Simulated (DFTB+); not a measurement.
Run report: C3H7NO, geometry relaxation (part 1 of 2)

C3H7NO, SMILES NCC1CO1, computed with DFTB2, R-SCC (DFTB+ 25.1).

The geometry comes from this level: GFN2-xTB.

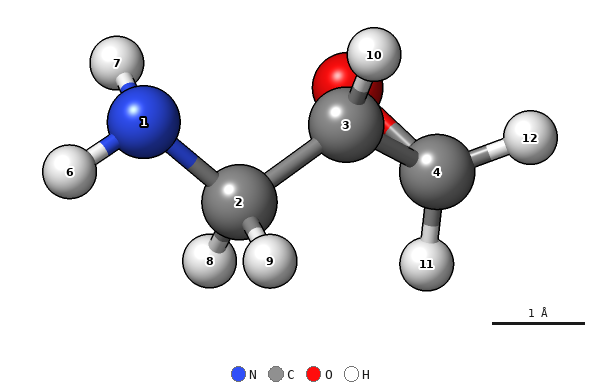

**Figure 1.** The input geometry (ball-and-stick view, seen at a tilt; atoms are numbered from 1 in the order of the input).

The input (dftb_in.hsd)
```
Geometry = GenFormat {
  12 C
  N C O H
     1  1     -0.168530      1.839620      0.587340
     2  2     -0.501400      0.424090      0.573780
     3  2      0.602350     -0.334170     -0.129510
     4  2      0.380150     -1.667350     -0.689660
     5  3      0.475720     -0.538170     -1.507960
     6  4     -0.913430      2.375120      1.019170
     7  4     -0.055530      2.171690     -0.365180
     8  4     -1.457560      0.196110      0.073390
     9  4     -0.562750      0.082840      1.612500
    10  4      1.602220     -0.067170      0.202670
    11  4     -0.605500     -2.114340     -0.621470
    12  4      1.204260     -2.368270     -0.755090
}
Driver = gDIIS {
  MovedAtoms = 1:-1
  MaxForceComponent = 0.001
  MaxSteps = 100
  AppendGeometries = Yes
}
Hamiltonian = DFTB {
  SCC = Yes
  SlaterKosterFiles = Type2FileNames {
    Prefix = "slakos/"
    Separator = ""
    Suffix = ".spl"
    LowerCaseTypeName = Yes
  }
  MaxAngularMomentum = {
    N = "p"
    C = "p"
    O = "p"
    H = "s"
  }
  Charge = 0
}
Analysis = {
  PrintForces = Yes
}
Options = {
  WriteResultsTag = Yes
}
ParserOptions = {
  ParserVersion = 14
}
```

Run on 1 thread of Intel Xeon @ 2.50GHz (Skylake/Cascade Lake), 32 GiB of memory available, shared host.

Launch command:
```bash
dftb+ > dftb.out
```

The program's output
```
|  DFTB+ development version (commit: a23bfb2)

Reading input file 'dftb_in.hsd'
Parser version: 14

--------------------------------------------------------------------------------
Reading SK-files:
./slakos/nn.spl
./slakos/nc.spl
./slakos/no.spl
./slakos/nh.spl
./slakos/cc.spl
./slakos/co.spl
./slakos/ch.spl
./slakos/oo.spl
./slakos/oh.spl
./slakos/hh.spl
Done.
WARNING!
-> This driver is deprecated and will be removed in future versions.
Please use the GeometryOptimisation driver instead.
Path: dftbplusinput/Driver/gDIIS
Line: 17-22 (File: dftb_in.hsd)

Processed input in HSD format written to 'dftb_pin.hsd'

Starting initialization...
--------------------------------------------------------------------------------
OpenMP threads:              1
Chosen random seed:          1586326536
Current stacksize:           unlimited
Mode:                        Modified gDIIS relaxation
WARNING!
-> This geometry optimisation method requires force related energies for accurate minimisation.
Self consistent charges:     Yes
SCC-tolerance:                 0.100000E-04
Max. scc iterations:                    100
Shell resolved Hubbard:      No
Spin polarisation:           No
Nr. of up electrons:            15.000000
Nr. of down electrons:          15.000000
Periodic boundaries:         No
Electronic solver:           Relatively robust
Mixer:                       Broyden mixer
Mixing parameter:                  0.200000
Nr. of chrg. vec. in memory:            100
Max. SCC-cycles:                        100
Nr. of moved atoms:                      12
Max. nr. of geometry steps:             100
Force tolerance:               0.100000E-02
Electronic temperature:              0.100000E-07 H      0.272114E-06 eV
Initial charges:             Set automatically (system chrg:   0.000E+00)
Included shells:             N:  s, p
                             C:  s, p
                             O:  s, p
                             H:  s
Extra options:
                             Mulliken analysis
Force type                   original

--------------------------------------------------------------------------------

***  Geometry step: 0

 iSCC Total electronic   Diff electronic      SCC error
    1   -0.13772440E+02    0.00000000E+00    0.56307968E+00
    2   -0.13787478E+02   -0.13772440E+02    0.38833362E+00
    3   -0.13798088E+02   -0.15038029E-01    0.50290181E-01
    4   -0.13798247E+02   -0.10610580E-01    0.35897074E-01
    5   -0.13798336E+02   -0.15829307E-03    0.31753392E-02
    6   -0.13798337E+02   -0.89290875E-04    0.11293104E-02
    7   -0.13798337E+02   -0.80969709E-06    0.65202088E-03
    8   -0.13798337E+02   -0.14245195E-07    0.52267647E-04
    9   -0.13798337E+02   -0.37917777E-07    0.90948761E-05

Total Energy:                      -13.3997643127 H         -364.6261 eV
Extrapolated to 0K:                -13.3997643127 H         -364.6261 eV
Total Mermin free energy:          -13.3997643127 H         -364.6261 eV
Force related energy:              -13.3997643127 H         -364.6261 eV

Maximal force component:             0.540363E-01
Averaged force norm:                 0.248446E-01

--------------------------------------------------------------------------------

***  Geometry step: 1

 iSCC Total electronic   Diff electronic      SCC error
    1   -0.13827522E+02    0.00000000E+00    0.29006308E-01
    2   -0.13827577E+02   -0.29184848E-01    0.17979821E-01
    3   -0.13827614E+02   -0.55648821E-04    0.20867150E-02
    4   -0.13827615E+02   -0.37226525E-04    0.31813077E-03
    5   -0.13827615E+02   -0.34499320E-06    0.20348882E-03
    6   -0.13827615E+02   -0.21173534E-08    0.10767631E-04
    7   -0.13827615E+02   -0.10668035E-08    0.83655231E-06

Total Energy:                      -13.3882765827 H         -364.3135 eV
Extrapolated to 0K:                -13.3882765827 H         -364.3135 eV
Total Mermin free energy:          -13.3882765827 H         -364.3135 eV
Force related energy:              -13.3882765827 H         -364.3135 eV

Maximal force component:             0.105782E+00
Averaged force norm:                 0.502628E-01

--------------------------------------------------------------------------------

***  Geometry step: 2

 iSCC Total electronic   Diff electronic      SCC error
    1   -0.13782304E+02    0.00000000E+00    0.47707001E-01
    2   -0.13782470E+02    0.45310910E-01    0.28226633E-01
    3   -0.13782570E+02   -0.16559964E-03    0.58954578E-02
    4   -0.13782573E+02   -0.10098870E-03    0.61343192E-03
    5   -0.13782573E+02   -0.20258121E-05    0.44165093E-03
    6   -0.13782573E+02   -0.58809064E-08    0.26530557E-04
    7   -0.13782573E+02   -0.56594871E-08    0.19529116E-05

Total Energy:                      -13.4024482614 H         -364.6992 eV
Extrapolated to 0K:                -13.4024482614 H         -364.6992 eV
Total Mermin free energy:          -13.4024482614 H         -364.6992 eV
Force related energy:              -13.4024482614 H         -364.6992 eV

Maximal force component:             0.275085E-01
Averaged force norm:                 0.155111E-01

--------------------------------------------------------------------------------

***  Geometry step: 3

 iSCC Total electronic   Diff electronic      SCC error
    1   -0.13771979E+02    0.00000000E+00    0.14219895E-01
    2   -0.13771983E+02    0.10593958E-01    0.10074065E-01
    3   -0.13771986E+02   -0.42324721E-05    0.10198879E-02
    4   -0.13771986E+02   -0.29860055E-05    0.16887327E-03
    5   -0.13771986E+02   -0.12735177E-06    0.10579321E-03
    6   -0.13771986E+02   -0.75737638E-09    0.80580935E-05

Total Energy:                      -13.4044384019 H         -364.7533 eV
Extrapolated to 0K:                -13.4044384019 H         -364.7533 eV
Total Mermin free energy:          -13.4044384019 H         -364.7533 eV
Force related energy:              -13.4044384019 H         -364.7533 eV

Maximal force component:             0.172893E-01
Averaged force norm:                 0.907647E-02

--------------------------------------------------------------------------------

***  Geometry step: 4

 iSCC Total electronic   Diff electronic      SCC error
    1   -0.13771785E+02    0.00000000E+00    0.15065770E-02
    2   -0.13771785E+02    0.20125908E-03    0.10927399E-02
    3   -0.13771785E+02   -0.31705721E-07    0.65838134E-04
    4   -0.13771785E+02   -0.30701523E-07    0.60673517E-05

Total Energy:                      -13.4044242887 H         -364.7529 eV
Extrapolated to 0K:                -13.4044242887 H         -364.7529 eV
Total Mermin free energy:          -13.4044242887 H         -364.7529 eV
Force related energy:              -13.4044242887 H         -364.7529 eV

Maximal force component:             0.174236E-01
Averaged force norm:                 0.973241E-02

--------------------------------------------------------------------------------

***  Geometry step: 5

 iSCC Total electronic   Diff electronic      SCC error
    1   -0.13756492E+02    0.00000000E+00    0.13848128E-01
    2   -0.13756505E+02    0.15292610E-01    0.79126499E-02
    3   -0.13756512E+02   -0.12797784E-04    0.19327803E-02
    4   -0.13756512E+02   -0.70189868E-05    0.12872728E-03
    5   -0.13756512E+02   -0.14143555E-06    0.86297697E-04
    6   -0.13756512E+02   -0.40212811E-09    0.18701643E-04
    7   -0.13756512E+02   -0.28273917E-09    0.56106849E-06

Total Energy:                      -13.4050919892 H         -364.7711 eV
Extrapolated to 0K:                -13.4050919892 H         -364.7711 eV
Total Mermin free energy:          -13.4050919892 H         -364.7711 eV
Force related energy:              -13.4050919892 H         -364.7711 eV

Maximal force component:             0.664324E-02
Averaged force norm:                 0.517770E-02

--------------------------------------------------------------------------------

***  Geometry step: 6

 iSCC Total electronic   Diff electronic      SCC error
    1   -0.13770726E+02    0.00000000E+00    0.23351900E-01
    2   -0.13770761E+02   -0.14213860E-01    0.13692990E-01
    3   -0.13770782E+02   -0.35085830E-04    0.26038307E-02
    4   -0.13770782E+02   -0.20570499E-04    0.15385888E-03
    5   -0.13770782E+02   -0.28145469E-06    0.10093976E-03
    6   -0.13770782E+02   -0.10697718E-08    0.19983191E-04
    7   -0.13770782E+02   -0.56204996E-09    0.95486317E-06

Total Energy:                      -13.4044058749 H         -364.7524 eV
Extrapolated to 0K:                -13.4044058749 H         -364.7524 eV
Total Mermin free energy:          -13.4044058749 H         -364.7524 eV
Force related energy:              -13.4044058749 H         -364.7524 eV

Maximal force component:             0.247564E-01
Averaged force norm:                 0.123320E-01

--------------------------------------------------------------------------------

***  Geometry step: 7

 iSCC Total electronic   Diff electronic      SCC error
    1   -0.13759121E+02    0.00000000E+00    0.41153655E-02
    2   -0.13759123E+02    0.11660457E-01    0.26217199E-02
    3   -0.13759124E+02   -0.16387146E-05    0.76731285E-03
    4   -0.13759124E+02   -0.10363304E-05    0.88738126E-04
    5   -0.13759124E+02   -0.43362457E-07    0.29800846E-04
    6   -0.13759124E+02   -0.21250202E-09    0.31644968E-05

Total Energy:                      -13.4053402834 H         -364.7779 eV
Extrapolated to 0K:                -13.4053402834 H         -364.7779 eV
Total Mermin free energy:          -13.4053402834 H         -364.7779 eV
Force related energy:              -13.4053402834 H         -364.7779 eV

Maximal force component:             0.126037E-01
Averaged force norm:                 0.629247E-02

--------------------------------------------------------------------------------

***  Geometry step: 8

 iSCC Total electronic   Diff electronic      SCC error
    1   -0.13750770E+02    0.00000000E+00    0.62553850E-02
    2   -0.13750773E+02    0.83546084E-02    0.35615243E-02
    3   -0.13750774E+02   -0.30656513E-05    0.11659677E-02
    4   -0.13750774E+02   -0.17901355E-05    0.73656140E-04
    5   -0.13750774E+02   -0.54611643E-07    0.32966273E-04
    6   -0.13750774E+02   -0.25108982E-09    0.39414987E-05

Total Energy:                      -13.4056956944 H         -364.7875 eV
Extrapolated to 0K:                -13.4056956944 H         -364.7875 eV
Total Mermin free energy:          -13.4056956944 H         -364.7875 eV
Force related energy:              -13.4056956944 H         -364.7875 eV

Maximal force component:             0.202594E-02
Averaged force norm:                 0.141814E-02

--------------------------------------------------------------------------------

***  Geometry step: 9

 iSCC Total electronic   Diff electronic      SCC error
    1   -0.13747030E+02    0.00000000E+00    0.47109579E-02
    2   -0.13747031E+02    0.37441751E-02    0.27231806E-02
    3   -0.13747032E+02   -0.11988341E-05    0.32471036E-03
    4   -0.13747032E+02   -0.60975958E-06    0.49445999E-04
    5   -0.13747032E+02   -0.21863062E-08    0.15923373E-04
    6   -0.13747032E+02   -0.77415407E-10    0.26154445E-05

Total Energy:                      -13.4056744778 H         -364.7870 eV
Extrapolated to 0K:                -13.4056744778 H         -364.7870 eV
Total Mermin free energy:          -13.4056744778 H         -364.7870 eV
Force related energy:              -13.4056744778 H         -364.7870 eV

Maximal force component:             0.479450E-02
Averaged force norm:                 0.232681E-02

--------------------------------------------------------------------------------

***  Geometry step: 10

 iSCC Total electronic   Diff electronic      SCC error
    1   -0.13747207E+02    0.00000000E+00    0.93882662E-03
    2   -0.13747207E+02   -0.17487942E-03    0.53987242E-03
    3   -0.13747207E+02   -0.67447477E-07    0.80863874E-04
    4   -0.13747207E+02   -0.39163782E-07    0.12912304E-04
    5   -0.13747207E+02   -0.79019991E-09    0.28507501E-05

Total Energy:                      -13.4056856452 H         -364.7873 eV
Extrapolated to 0K:                -13.4056856452 H         -364.7873 eV
Total Mermin free energy:          -13.4056856452 H         -364.7873 eV
Force related energy:              -13.4056856452 H         -364.7873 eV

Maximal force component:             0.515745E-02
Averaged force norm:                 0.231352E-02

--------------------------------------------------------------------------------

***  Geometry step: 11

 iSCC Total electronic   Diff electronic      SCC error
    1   -0.13748742E+02    0.00000000E+00    0.62509025E-02
    2   -0.13748744E+02   -0.15347701E-02    0.35936889E-02
    3   -0.13748745E+02   -0.21803275E-05    0.44930563E-03
    4   -0.13748745E+02   -0.11071465E-05    0.30665806E-04
    5   -0.13748745E+02   -0.51470170E-08    0.14574213E-04
    6   -0.13748745E+02   -0.74175333E-10    0.46204883E-05

Total Energy:                      -13.4057511117 H         -364.7890 eV
Extrapolated to 0K:                -13.4057511117 H         -364.7890 eV
Total Mermin free energy:          -13.4057511117 H         -364.7890 eV
Force related energy:              -13.4057511117 H         -364.7890 eV

Maximal force component:             0.207377E-02
Averaged force norm:                 0.108958E-02

--------------------------------------------------------------------------------

***  Geometry step: 12

 iSCC Total electronic   Diff electronic      SCC error
    1   -0.13749439E+02    0.00000000E+00    0.23168450E-02
    2   -0.13749440E+02   -0.69432160E-03    0.13280480E-02
    3   -0.13749440E+02   -0.31602279E-06    0.30215239E-03
    4   -0.13749440E+02   -0.16450250E-06    0.34621564E-04
    5   -0.13749440E+02   -0.16988508E-08    0.35166048E-05

Total Energy:                      -13.4057864089 H         -364.7900 eV
Extrapolated to 0K:                -13.4057864089 H         -364.7900 eV
Total Mermin free energy:          -13.4057864089 H         -364.7900 eV
Force related energy:              -13.4057864089 H         -364.7900 eV

Maximal force component:             0.795458E-03
Averaged force norm:                 0.630438E-03

Geometry converged

--------------------------------------------------------------------------------
--------------------------------------------------------------------------------
SCC                                    +       0.13 ( 80.7%)       0.23 ( 88.9%)
Post-SCC processing                    +       0.02 ( 15.4%)       0.02 (  8.4%)
--------------------------------------------------------------------------------
Missing                                +       0.01 (  3.9%)       0.01 (  2.7%)
Total                                  =       0.16 (100.0%)       0.26 (100.0%)
--------------------------------------------------------------------------------
```

File detailed.out
```
Fermi distribution function

Geometry optimization step: 12

********************************************************************************
 iSCC Total electronic   Diff electronic      SCC error
    5   -0.13749440E+02   -0.16988508E-08    0.35166048E-05
********************************************************************************
```

The DFTB+ run behind this (12 atoms in its input) needed 0.41 s of wall time on one thread of Intel Xeon Platinum 8259CL (Skylake/Cascade Lake). The machine was shared, so the time is rough.
